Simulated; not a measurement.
## Random alloy of the wurtzite AlN-BN line, x = 0.2778 (72 atoms): a reference run and its variants

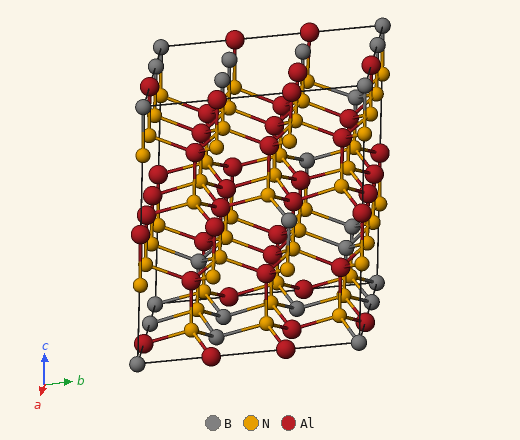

The cell (boron grey, nitrogen orange, aluminium red). Bonds to atoms that aren't drawn are left out. Some periodic images of atoms are drawn too.

The cell holds 72 atoms: 10 B, 36 N and 26 Al. Its edges and angles: a = 8.915 Å, b = 8.915 Å, c = 9.601 Å, α = 90.0°, β = 90.0°, γ = 120.0°. It derives from AlN (wurtzite AlN-BN) and BN, repeated 3×3×2. Wurtzite AlN-BN: 72 atoms, 10 of 36 Al sites given to B at random, cell and internal coordinates interpolated linearly between the end members (Vegard's rule); not relaxed, displaced by a Gaussian of 0.02 Å. Lattice constants are starting values near those of PBE.

Geometry: as built.

Reference run: Kohn-Sham DFT, PBE, PAW (set soft_2), plane waves, cutoff 420 eV, Γ point, fixed occupations.

| Item | Value |
| --- | --- |
| r.m.s. force component | 1.576 eV/Å |
| pressure | 10.02 GPa |
| gap (highest filled to lowest empty level) | 4.613 eV |
| SCF cycles | 8 |
| time | 9.1 s on 4 threads of Arm Neoverse V1, shared host |

Q: Estimate how much each variant changes the results, and its time and memory.
- k-mesh 2×2×2
- dispersion D3(BJ)+ATM
- spin polarised
- functional LDA
- support functions low
- cutoff 350 eV
- accuracy = "low", basis.ecutrho_ratio = 9, scf.occupations.method = "cold" and scf.occupations.width = 0.2

Each row is set against the plane-wave reference (Kohn-Sham DFT, PBE, PAW (set soft_2), plane waves; r.m.s. force component 1.58 eV/Å). Energies are set beside the reference only for runs with its functional, potentials and electron count. The program adds a Pulay correction for the finite basis to its stress, so pressure follows the cutoff otherwise than in a code without one. Times are for 4 threads of Arm Neoverse V1, shared host. The reference's time includes ELF and grids, which some other runs skip.

```
                                                                                                       run  Δ force, r.m.s. (meV/Å)  share of r.m.s. force (%)  Δ energy (meV/atom)  Δ pressure (GPa)  Δ gap (eV)  cycles   time  host memory (GiB)
                                                                                                 reference                        -                          -                    -                 -           -       8  9.1 s               0.76
                                                                                              k-mesh 2×2×2                     56.5                       3.58                -53.9            -0.176      0.0228       8   53 s                3.2
                                                                                     dispersion D3(BJ)+ATM                     10.8                      0.682                    -             -3.69           0       8  9.2 s               0.76
                                                                                          spin polarised §                    0.027                     0.0017                    0           -1.0e-4           0      12  8.9 s               0.87
                                                                                            functional LDA                     40.0                       2.54                    -             -9.73      0.0181       8  6.3 s               0.69
                                                                                     support functions low                    0.324                     0.0206                -3.08            0.0049      9.0e-4      11   88 s                1.9
                                                                                             cutoff 350 eV                     8.71                      0.553                 32.9            0.0319     -0.0045      10  5.6 s               0.65
accuracy = "low", basis.ecutrho_ratio = 9, scf.occupations.method = "cold" and scf.occupations.width = 0.2                    0.025                     0.0016              -0.0027           -1.0e-4           0       7  7.9 s                1.2
```

§ No starting moments were typed, so this run doesn't test for magnetism.

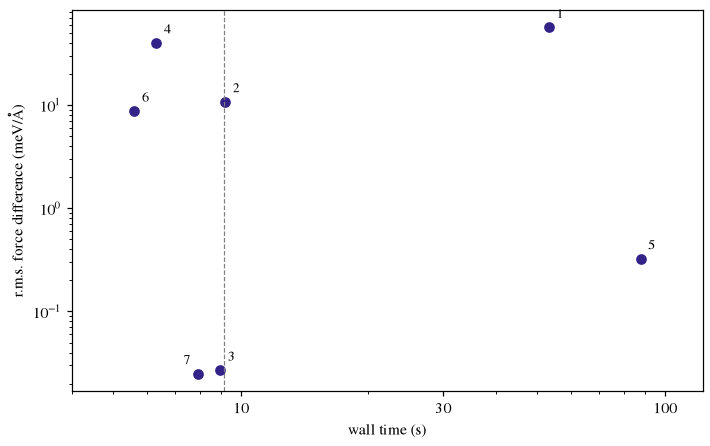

Force difference from the reference against wall time; the dashed line marks the reference's time. Points: 1 k-mesh 2×2×2; 2 dispersion D3(BJ)+ATM; 3 spin polarised; 4 functional LDA; 5 support functions low; 6 cutoff 350 eV; 7 accuracy = "low", basis.ecutrho_ratio = 9, scf.occupations.method = "cold" and scf.occupations.width = 0.2.

Among the changes of functional, dispersion, potentials or spin set against this reference that can be judged, functional LDA moves the forces most, by 40 meV/Å r.m.s. (2.5 %). Left aside, for changing more than the model or being in doubt: spin polarised (0.027 meV/Å). Among numerical settings the force difference runs from 0.025 meV/Å (accuracy = "low", basis.ecutrho_ratio = 9, scf.occupations.method = "cold" and scf.occupations.width = 0.2) to 57 meV/Å (k-mesh 2×2×2). The tighter setting k-mesh 2×2×2 moves forces by 3.6 %, so the reference isn't converged in that respect. At 72 atoms the run with support functions low takes roughly 9.6 times the time of plane waves (whose run also made extra analyses, so the like-for-like ratio is larger), in 11 SCF cycles against 8. Differences between support functions and plane waves include what basis error the plane-wave run still has. 

[Logs are printed without paths, hosts, clocks, repeated set-up lines and the standing remarks that a program may print on its own settings, such as how far it seeks lower states.]

[Hosts, paths, dates, database ids (printed as entryN), source tags and the programs' standing remarks are cut or masked in the printed files.]
